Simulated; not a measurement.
**Run report: TiH$_{3}$O$_{4}$, geometry relaxation**

- system: TiH$_{3}$O$_{4}$, multiplicity 2
- method: PBE0/def2-SVP, UKS

Figures and captions count atoms from 1; the log counts them from 0 in places.

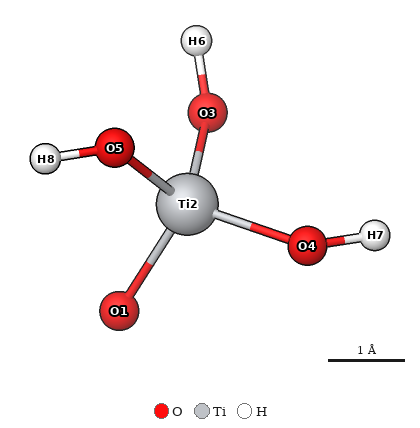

*The input geometry (ball-and-stick view, seen at a tilt; atoms are numbered from 1 in the order of the input). Sticks mark near contacts.*

Bond lengths as drawn: H–O 0.96 Å and O–Ti 1.80 Å.

**Input**
```yaml
crystal:
  periodic: [false, false, false]
  atoms:
    - {symbol: O, position_ang: [-0.125250, 1.268390, -1.272730]}
    - {symbol: Ti, position_ang: [0.000070, 0.000090, -0.000050]}
    - {symbol: O, position_ang: [1.651710, -0.715310, -0.066120]}
    - {symbol: O, position_ang: [-1.235630, -1.279200, -0.283830]}
    - {symbol: O, position_ang: [-0.290490, 0.726280, 1.622320]}
    - {symbol: H, position_ang: [2.270980, -0.885970, 0.644480]}
    - {symbol: H, position_ang: [-1.123140, -2.176250, -0.600550]}
    - {symbol: H, position_ang: [-0.334770, 1.648010, 1.879390]}
basis:
  gaussian: {orbitals: def2-SVP}
magnetization: {spin_polarized: true, initial_magnetization: 1}
hamiltonian: {xc: pbe0}
relax: {}
total_charge: 0
```

Hardware: 1 thread of Arm Neoverse V1, 24 GiB of memory available, shared host.

Run as:
```bash
dft run molecule.yaml --threads 1 --pin off --max-ram 3480MiB --events-out events.jsonl --progress --plain --runs-dir runs
```

**Log**
```
The last accepted step is kept in runs//last_step.txt (removed where the run ends without a failure and the disk answers)
Functional definition: PBE0
  name "PBE0"
  parameter a = 0.25
  parameter kappa = 0.804
  parameter beta = 0.06672455060314922
  exchange = (1 - a)*pbe_x(kappa = kappa, mu = beta*pi^2/3) + a*exact_x
  correlation = pbe_c(beta = beta)
1122 factors; integrals over basis functions are off by at most 1.9e-4 eV
mean field evaluation 1: about -31316.4097 eV, gradient 6.5e1 eV
mean field evaluation 2: about -31046.6780 eV, gradient 2.9e2 eV
mean field evaluation 4: about -31331.0303 eV, gradient 1.3e1 eV
mean field evaluation 8: about -31331.7797 eV, gradient 1.9e-1 eV
mean field evaluation 16: about -31331.8189 eV, gradient 7.3e-3 eV
mean field evaluation 32: about -31331.8189 eV, gradient 2.1e-4 eV
mean field -31331.81891483 eV, -1151.4231076503 hartree, gradient 4.8e-6 eV, S^2 0.757555; 4 other end points of the search recorded, 0 dependent functions left out
the calculation of the forces begins
reference -31331.81899587 eV, -1151.4231106285 hartree; 29, 28 occupied and 73, 74 virtual orbitals, 1122 factors
relax step   1: F+E_penalty+E_count = -31331.81891483 eV  Δ(F+E_penalty+E_count) = +0.000e0 eV  max|allowed force component| = 8.714e-1 eV/Å  Δτ_max = 0.0000 Å  (125 SCF iters, accepted)
these checks for a lower state are left out or cut short: starts, cluster_reference, orbital_swaps, neighbouring_geometries, increment
1122 factors; integrals over basis functions are off by at most 1.9e-4 eV
mean field evaluation 64: about -31331.8504 eV, gradient 2.1e-5 eV
mean field -31331.85039153 eV, -1151.4242643979 hartree, gradient 3.9e-6 eV, S^2 0.757251; 0 other end points of the search recorded, 0 dependent functions left out
[... from here on the field's lines of each further geometry are left out, up to the last ...]
relax step   2: F+E_penalty+E_count = -31331.85039153 eV  Δ(F+E_penalty+E_count) = -3.148e-2 eV  max|allowed force component| = 3.248e-1 eV/Å  Δτ_max = 0.0500 Å  (71 SCF iters, accepted)
relax step   3: F+E_penalty+E_count = -31331.85954470 eV  Δ(F+E_penalty+E_count) = -9.153e-3 eV  max|allowed force component| = 1.747e-1 eV/Å  Δτ_max = 0.0607 Å  (116 SCF iters, accepted)
relax step   4: F+E_penalty+E_count = -31331.84844794 eV  Δ(F+E_penalty+E_count) = +1.110e-2 eV  max|allowed force component| = 2.492e-1 eV/Å  Δτ_max = 0.2000 Å  (78 SCF iters, rejected (line search))
relax step   5: F+E_penalty+E_count = -31331.85944837 eV  Δ(F+E_penalty+E_count) = +9.633e-5 eV  max|allowed force component| = 6.805e-1 eV/Å  Δτ_max = 0.0979 Å  (70 SCF iters, rejected (line search))
relax step   6: F+E_penalty+E_count = -31331.86415865 eV  Δ(F+E_penalty+E_count) = -4.614e-3 eV  max|allowed force component| = 6.963e-2 eV/Å  Δτ_max = 0.0489 Å  (115 SCF iters, accepted)
relax step   7: F+E_penalty+E_count = -31331.86307941 eV  Δ(F+E_penalty+E_count) = +1.079e-3 eV  max|allowed force component| = 1.303e-1 eV/Å  Δτ_max = 0.1000 Å  (74 SCF iters, rejected (line search))
relax step   8: F+E_penalty+E_count = -31331.86635106 eV  Δ(F+E_penalty+E_count) = -2.192e-3 eV  max|allowed force component| = 8.112e-2 eV/Å  Δτ_max = 0.0500 Å  (72 SCF iters, accepted)
relax step   9: F+E_penalty+E_count = -31331.86733170 eV  Δ(F+E_penalty+E_count) = -9.806e-4 eV  max|allowed force component| = 2.652e-2 eV/Å  Δτ_max = 0.0500 Å  (114 SCF iters, accepted)
relax step  10: F+E_penalty+E_count = -31331.86764273 eV  Δ(F+E_penalty+E_count) = -3.110e-4 eV  max|allowed force component| = 2.936e-2 eV/Å  Δτ_max = 0.0107 Å  (72 SCF iters, accepted)
relax step  11: F+E_penalty+E_count = -31331.86774659 eV  Δ(F+E_penalty+E_count) = -1.039e-4 eV  max|allowed force component| = 4.325e-2 eV/Å  Δτ_max = 0.0084 Å  (73 SCF iters, accepted)
relax step  12: F+E_penalty+E_count = -31331.86784837 eV  Δ(F+E_penalty+E_count) = -1.018e-4 eV  max|allowed force component| = 3.959e-2 eV/Å  Δτ_max = 0.0113 Å  (72 SCF iters, accepted)
relax step  13: F+E_penalty+E_count = -31331.86793845 eV  Δ(F+E_penalty+E_count) = -9.008e-5 eV  max|allowed force component| = 2.959e-2 eV/Å  Δτ_max = 0.0163 Å  (72 SCF iters, accepted)
relax step  14: F+E_penalty+E_count = -31331.86798126 eV  Δ(F+E_penalty+E_count) = -4.282e-5 eV  max|allowed force component| = 2.794e-2 eV/Å  Δτ_max = 0.0117 Å  (72 SCF iters, accepted)
relax step  15: F+E_penalty+E_count = -31331.86096510 eV  Δ(F+E_penalty+E_count) = +7.016e-3 eV  max|allowed force component| = 6.707e-1 eV/Å  Δτ_max = 0.0137 Å  (120 SCF iters, rejected (line search))
the calculation of the forces begins
reference -31331.86808673 eV, -1151.4249146845 hartree; 29, 28 occupied and 73, 74 virtual orbitals, 1122 factors
relax step  16: F+E_penalty+E_count = -31331.86800589 eV  Δ(F+E_penalty+E_count) = -2.463e-5 eV  max|allowed force component| = 9.180e-3 eV/Å  Δτ_max = 0.0068 Å  (112 SCF iters, accepted)
1122 factors; integrals over basis functions are off by at most 2.1e-4 eV
mean field evaluation 256: about -31331.8675 eV, gradient 2.8e-1 eV
mean field evaluation 288: about -31331.7980 eV, gradient 2.8e-1 eV
```

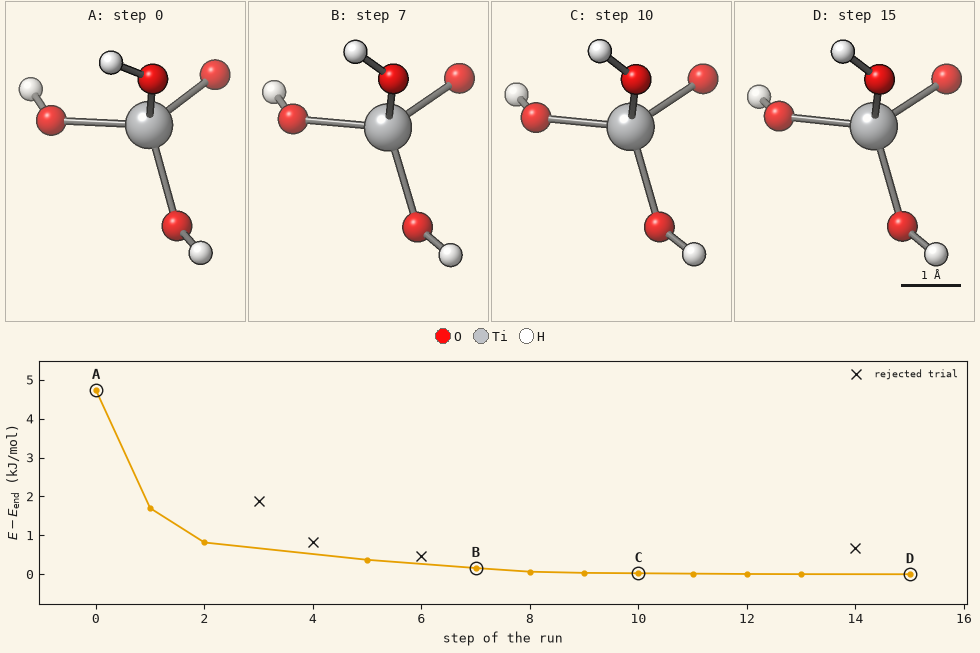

*Frames of the relaxation (ball-and-stick view, seen at a tilt) above the curves, on which the letters mark them (the first geometry is step 0 here and step 1 in the log).*

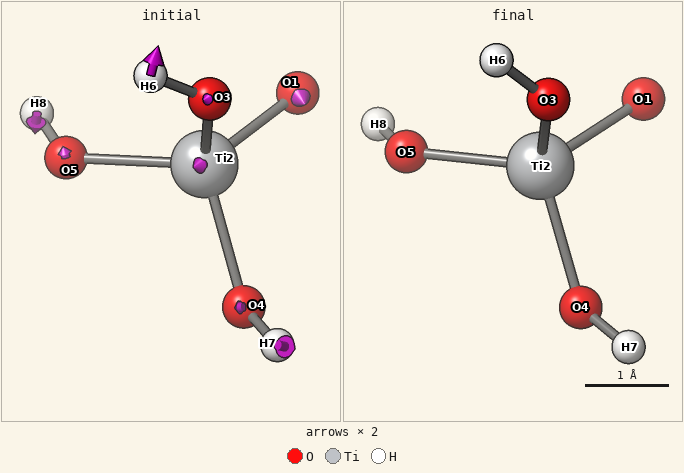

*Before (left) and after (right) the relaxation, at one scale (ball-and-stick view, seen at a tilt). The pink arrows give the displacements, magnified 2 times.*

The atom that moves furthest after the best rigid fit is H7 (0.21 Å). By element the largest moves are H 0.21 Å, O 0.16 Å, Ti 0.11 Å. Among the contacts that change: Ti2–O3 1.801 → 1.779 Å, O1–Ti2 1.801 → 1.820 Å, Ti2–O4 1.801 → 1.786 Å. Among the angles that change: O1–Ti2–O4 109.9° → 104.2°, Ti2–O5–H8 129.6° → 135.0°, Ti2–O3–H6 129.5° → 134.1°. Over 15 geometry steps the energy falls by 4.74 kJ/mol. The largest force component goes from 0.87 to 0.0092 eV/Å. The line search rejected the trial steps at points 3, 4, 6, 14 (counted from 0) and went back. (Atoms are counted from 1 in the order of the input.)

```
mean field -31331.86800589 eV, -1151.4249117136 hartree, gradient 5.1e-7 eV, S^2 0.757460; 5 other end points of the search recorded, 0 dependent functions left out
the calculation of the forces begins
reference -31331.86808673 eV, -1151.4249146845 hartree; 29, 28 occupied and 73, 74 virtual orbitals, 1122 factors
Total energy: -31331.86808673 eV, -1151.4249146845 hartree
Atom 0 at    -0.091555     1.112184    -1.301955 Å, force     0.000448    -0.000380     0.009180 eV/Å
Atom 1 at     0.040493    -0.065992     0.078669 Å, force     0.005138     0.002440    -0.005193 eV/Å
Atom 2 at     1.678944    -0.750199    -0.023564 Å, force    -0.000377    -0.002413    -0.000420 eV/Å
Atom 3 at    -1.266232    -1.244270    -0.225931 Å, force    -0.000169    -0.007815     0.000118 eV/Å
Atom 4 at    -0.218677     0.755842     1.635505 Å, force    -0.001179     0.005087    -0.005064 eV/Å
Atom 5 at     2.427299    -0.787788     0.579221 Å, force    -0.000558     0.001248     0.000065 eV/Å
Atom 6 at    -1.260852    -2.070583    -0.719369 Å, force    -0.002560     0.003528     0.000863 eV/Å
Atom 7 at    -0.495942     1.636846     1.900333 Å, force    -0.000743    -0.001694     0.000451 eV/Å
Dipole moment:     0.216144    -0.154536     0.307474 e Å
```

**Trajectory as extended XYZ (Å, eV, eV/Å), 16 frames, from step=1 to step=16**
```
8
Properties=species:S:1:pos:R:3:forces:R:3 step=1 energy=-31331.81891
O    -0.1253    1.2684   -1.2727   -0.0230   0.2396  -0.3583
Ti    0.0001    0.0001   -0.0001    0.1385  -0.8614   0.8714
O     1.6517   -0.7153   -0.0661   -0.6538   0.3622  -0.1851
O    -1.2356   -1.2792   -0.2838    0.2201   0.6671   0.0700
O    -0.2905    0.7263    1.6223    0.1298  -0.3769  -0.5160
H     2.2710   -0.8860    0.6445    0.1890  -0.0223   0.1648
H    -1.1231   -2.1763   -0.6006    0.0276  -0.2182  -0.1022
H    -0.3348    1.6480    1.8794   -0.0282   0.2098   0.0554
8
Properties=species:S:1:pos:R:3:forces:R:3 step=2 energy=-31331.85039
O    -0.1185    1.2260   -1.2723   -0.0114   0.1151  -0.1734
Ti    0.0026   -0.0288    0.0283    0.0611  -0.3248   0.3055
O     1.6559   -0.7060   -0.0579   -0.2177   0.1003   0.0581
O    -1.2522   -1.2670   -0.2867    0.1167   0.1633   0.0311
O    -0.2813    0.7195    1.6293    0.0582  -0.0805  -0.1770
H     2.3006   -0.8458    0.6428    0.0418   0.0164  -0.0319
H    -1.1578   -2.1604   -0.6310   -0.0256  -0.0120  -0.0375
H    -0.3359    1.6485    1.8704   -0.0231   0.0221   0.0250
8
Properties=species:S:1:pos:R:3:forces:R:3 step=3 energy=-31331.85954
O    -0.1108    1.1856   -1.2819    0.0059  -0.0157   0.0176
Ti    0.0080   -0.0524    0.0497   -0.0213   0.0294  -0.0519
O     1.6592   -0.7107   -0.0431    0.1058  -0.0365   0.1747
O    -1.2658   -1.2591   -0.2758    0.0359  -0.1516  -0.0322
O    -0.2685    0.7134    1.6362    0.0121   0.0832  -0.0061
H     2.3370   -0.7974    0.6388   -0.0793   0.0182  -0.1492
H    -1.1995   -2.1380   -0.6686   -0.0415   0.1275   0.0281
H    -0.3463    1.6446    1.8676   -0.0176  -0.0544   0.0190
8
Properties=species:S:1:pos:R:3:forces:R:3 step=4 energy=-31331.84845 accepted=F
O    -0.1116    1.1254   -1.2684    0.0017  -0.0459  -0.0983
Ti    0.0247   -0.0774    0.0915    0.0717  -0.0398   0.2492
O     1.6685   -0.7448   -0.0081   -0.1472   0.0753  -0.2055
O    -1.2175   -1.3371   -0.1593   -0.1404  -0.0085  -0.2106
O    -0.2348    0.7721    1.6380   -0.0271  -0.1912  -0.0841
H     2.4184   -0.7930    0.5855    0.1759   0.0040   0.1374
H    -1.2875   -2.0399   -0.8191    0.0705   0.1445   0.2006
H    -0.4467    1.6808    1.8629   -0.0051   0.0616   0.0114
8
Properties=species:S:1:pos:R:3:forces:R:3 step=5 energy=-31331.85945 accepted=F
O    -0.1021    1.1383   -1.2833    0.0016  -0.0603   0.0494
Ti    0.0177   -0.0732    0.0758   -0.0083   0.1025  -0.0555
O     1.6665   -0.7279   -0.0245   -0.1135  -0.0144  -0.1186
O    -1.2596   -1.2809   -0.2265   -0.0455   0.6502   0.3996
O    -0.2552    0.7301    1.6415   -0.0018  -0.0104  -0.0063
H     2.3839   -0.7735    0.6090    0.1806  -0.0120   0.1198
H    -1.2433   -2.0810   -0.7351    0.0014  -0.6805  -0.4191
H    -0.3944    1.6541    1.8659   -0.0145   0.0249   0.0307
8
Properties=species:S:1:pos:R:3:forces:R:3 step=6 energy=-31331.86416
O    -0.1044    1.1675   -1.2812   -0.0005  -0.0184  -0.0045
Ti    0.0141   -0.0583    0.0616   -0.0046  -0.0146   0.0130
O     1.6581   -0.7303   -0.0338    0.0659   0.0047   0.0615
O    -1.2599   -1.2697   -0.2437   -0.0199  -0.0630  -0.0525
O    -0.2560    0.7267    1.6385   -0.0009   0.0484  -0.0091
H     2.3639   -0.7877    0.6191   -0.0186   0.0002  -0.0599
H    -1.2196   -2.1142   -0.7064   -0.0124   0.0696   0.0328
H    -0.3829    1.6520    1.8687   -0.0089  -0.0269   0.0187
8
Properties=species:S:1:pos:R:3:forces:R:3 step=7 energy=-31331.86308 accepted=F
O    -0.0801    1.1080   -1.2960    0.0286  -0.0451   0.0594
Ti    0.0132   -0.0829    0.0813   -0.0392  -0.0535  -0.0992
O     1.6735   -0.7208    0.0090   -0.1303   0.0370  -0.0646
O    -1.2672   -1.2853   -0.2429    0.0339   0.0869   0.0503
O    -0.3091    0.7354    1.6281    0.0336   0.0793   0.0495
H     2.4370   -0.7256    0.5906    0.0571  -0.0074   0.0563
H    -1.3044   -2.0987   -0.7541    0.0372  -0.0104  -0.0092
H    -0.3494    1.6560    1.9069   -0.0208  -0.0867  -0.0424
8
Properties=species:S:1:pos:R:3:forces:R:3 step=8 energy=-31331.86635
O    -0.0902    1.1307   -1.2832    0.0012  -0.0272   0.0365
Ti    0.0212   -0.0753    0.0775   -0.0141   0.0811  -0.0671
O     1.6723   -0.7287   -0.0234    0.0076  -0.0273   0.0347
O    -1.2717   -1.2629   -0.2434    0.0037  -0.0180   0.0202
O    -0.2589    0.7307    1.6413    0.0095   0.0156  -0.0065
H     2.4035   -0.7632    0.6007    0.0097  -0.0022  -0.0162
H    -1.2581   -2.0967   -0.7231   -0.0071  -0.0098  -0.0145
H    -0.4047    1.6515    1.8764   -0.0104  -0.0122   0.0128
8
Properties=species:S:1:pos:R:3:forces:R:3 step=9 energy=-31331.86733
O    -0.0829    1.1212   -1.2834   -0.0031  -0.0082  -0.0044
Ti    0.0292   -0.0719    0.0859    0.0105  -0.0044   0.0039
O     1.6731   -0.7453   -0.0217   -0.0265   0.0221   0.0244
O    -1.2646   -1.2635   -0.2216   -0.0072  -0.0135  -0.0185
O    -0.2582    0.7486    1.6405    0.0234  -0.0030  -0.0163
H     2.4291   -0.7818    0.5716   -0.0026   0.0007  -0.0036
H    -1.2587   -2.0788   -0.7337    0.0054   0.0260   0.0167
H    -0.4535    1.6575    1.8855    0.0002  -0.0197  -0.0025
8
Properties=species:S:1:pos:R:3:forces:R:3 step=10 energy=-31331.86764
O    -0.0855    1.1149   -1.2916   -0.0031   0.0029  -0.0021
Ti    0.0285   -0.0720    0.0826    0.0294  -0.0138   0.0229
O     1.6735   -0.7424   -0.0162   -0.0057   0.0071   0.0056
O    -1.2681   -1.2611   -0.2230   -0.0056  -0.0026  -0.0105
O    -0.2497    0.7452    1.6397    0.0078  -0.0013  -0.0180
H     2.4296   -0.7738    0.5776   -0.0198   0.0013  -0.0091
H    -1.2638   -2.0758   -0.7352    0.0025   0.0028   0.0049
H    -0.4511    1.6511    1.8890   -0.0054   0.0036   0.0062
8
Properties=species:S:1:pos:R:3:forces:R:3 step=11 energy=-31331.86775
O    -0.0881    1.1134   -1.2917   -0.0011   0.0034  -0.0022
Ti    0.0308   -0.0719    0.0834    0.0007  -0.0006   0.0079
O     1.6737   -0.7444   -0.0169   -0.0292  -0.0028  -0.0328
O    -1.2682   -1.2584   -0.2236   -0.0018   0.0046  -0.0001
O    -0.2427    0.7475    1.6398   -0.0068   0.0433   0.0042
H     2.4283   -0.7769    0.5769    0.0334  -0.0015   0.0298
H    -1.2609   -2.0738   -0.7345   -0.0004  -0.0064  -0.0009
H    -0.4594    1.6506    1.8895    0.0054  -0.0400  -0.0059
8
Properties=species:S:1:pos:R:3:forces:R:3 step=12 energy=-31331.86785
O    -0.0889    1.1130   -1.2927   -0.0009   0.0030  -0.0018
Ti    0.0334   -0.0709    0.0834   -0.0102   0.0027   0.0034
O     1.6746   -0.7464   -0.0185    0.0061  -0.0077  -0.0096
O    -1.2683   -1.2550   -0.2229    0.0024   0.0017  -0.0010
O    -0.2372    0.7500    1.6393   -0.0071   0.0396   0.0062
H     2.4297   -0.7811    0.5755    0.0056   0.0003   0.0078
H    -1.2595   -2.0718   -0.7317   -0.0022  -0.0033   0.0004
H    -0.4705    1.6484    1.8905    0.0064  -0.0363  -0.0053
8
Properties=species:S:1:pos:R:3:forces:R:3 step=13 energy=-31331.86794
O    -0.0905    1.1134   -1.2949    0.0002  -0.0010   0.0020
Ti    0.0373   -0.0689    0.0823   -0.0126   0.0022   0.0014
O     1.6766   -0.7495   -0.0210    0.0146  -0.0059   0.0033
O    -1.2681   -1.2498   -0.2227    0.0108   0.0015  -0.0015
O    -0.2284    0.7535    1.6381   -0.0061   0.0296   0.0020
H     2.4307   -0.7870    0.5748   -0.0096   0.0020  -0.0043
H    -1.2579   -2.0698   -0.7265   -0.0042   0.0008   0.0018
H    -0.4861    1.6441    1.8927    0.0069  -0.0292  -0.0047
8
Properties=species:S:1:pos:R:3:forces:R:3 step=14 energy=-31331.86798
O    -0.0915    1.1138   -1.2967    0.0001   0.0004  -0.0008
Ti    0.0400   -0.0673    0.0811   -0.0073  -0.0027   0.0027
O     1.6779   -0.7518   -0.0227    0.0141  -0.0034   0.0044
O    -1.2672   -1.2463   -0.2225    0.0082  -0.0007  -0.0033
O    -0.2214    0.7560    1.6368   -0.0078   0.0279   0.0048
H     2.4305   -0.7901    0.5751   -0.0105   0.0021  -0.0057
H    -1.2579   -2.0686   -0.7227   -0.0044   0.0024   0.0024
H    -0.4970    1.6403    1.8945    0.0077  -0.0260  -0.0045
8
Properties=species:S:1:pos:R:3:forces:R:3 step=15 energy=-31331.86096 accepted=F
O    -0.0907    1.1110   -1.2978   -0.0141  -0.0559   0.0483
Ti    0.0327   -0.0729    0.0834    0.6707   0.2445  -0.0638
O     1.6849   -0.7567   -0.0272   -0.3571   0.0978  -0.0262
O    -1.2547   -1.2451   -0.2280   -0.3161  -0.2308  -0.0338
O    -0.2181    0.7651    1.6311    0.0310  -0.2216  -0.0187
H     2.4290   -0.7835    0.5791    0.0581   0.0096   0.0557
H    -1.2706   -2.0695   -0.7224   -0.0091  -0.0407  -0.0179
H    -0.4991    1.6377    1.9047   -0.0634   0.1971   0.0565
8
Properties=species:S:1:pos:R:3:forces:R:3 step=16 energy=-31331.86801
O    -0.0916    1.1122   -1.3020    0.0004  -0.0004   0.0092
Ti    0.0405   -0.0660    0.0787    0.0051   0.0024  -0.0052
O     1.6789   -0.7502   -0.0236   -0.0004  -0.0024  -0.0004
O    -1.2662   -1.2443   -0.2259   -0.0002  -0.0078   0.0001
O    -0.2187    0.7558    1.6355   -0.0012   0.0051  -0.0051
H     2.4273   -0.7878    0.5792   -0.0006   0.0012   0.0001
H    -1.2609   -2.0706   -0.7194   -0.0026   0.0035   0.0009
H    -0.4959    1.6368    1.9003   -0.0007  -0.0017   0.0005
```

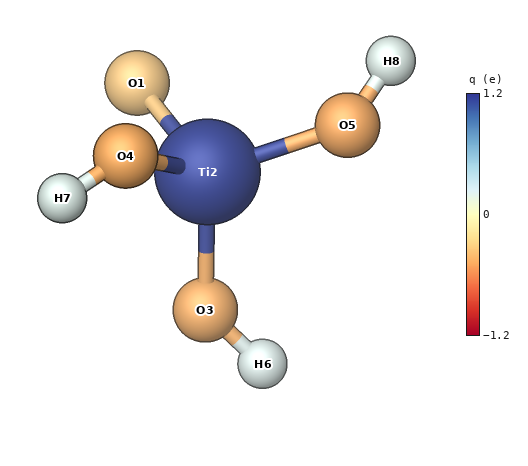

*Mulliken charges, as the colour of each atom (ball-and-stick view, seen at a tilt; atoms are numbered from 1 in the order of the input).*

By element: O −0.48 to −0.35, Ti +1.14 and H +0.20 to +0.21 e.

**Results in brief**

```json
{"quantity": "outcome", "value": "converged"}
{"quantity": "total energy", "value": "−1151.424915 hartree"}
{"quantity": "basis functions", "value": "102"}
{"quantity": "largest force", "value": "0.009 eV/Å"}
{"quantity": "⟨S²⟩", "value": "0.757"}
{"quantity": "SCF solution under orbital rotations", "value": "stable"}
{"quantity": "dipole moment", "value": "1.95 D"}
{"quantity": "wall time", "value": "5 min"}
{"quantity": "peak memory", "value": "0.35 GiB"}
```
